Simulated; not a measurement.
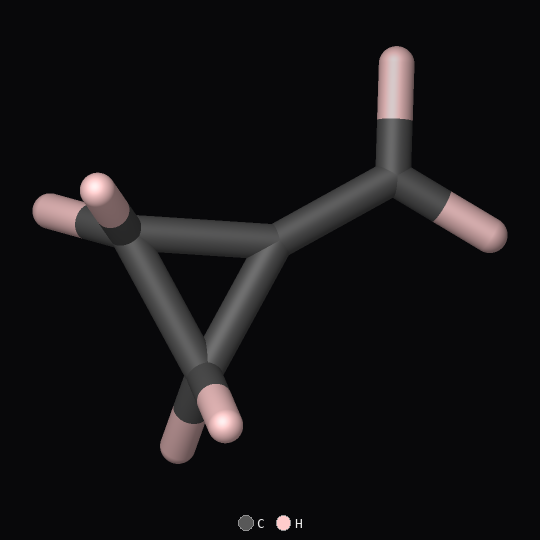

The picture comes from a calculation with the program.

Every bond is drawn as one stick, whatever its order.

The species has charge +1 and is a spin doublet. Geometry: a fixed input geometry, not necessarily a minimum.

Description:

The species is C₄H₆⁺. It is an open-shell species. Coordination, clear cases only: 1 C trigonal planar.
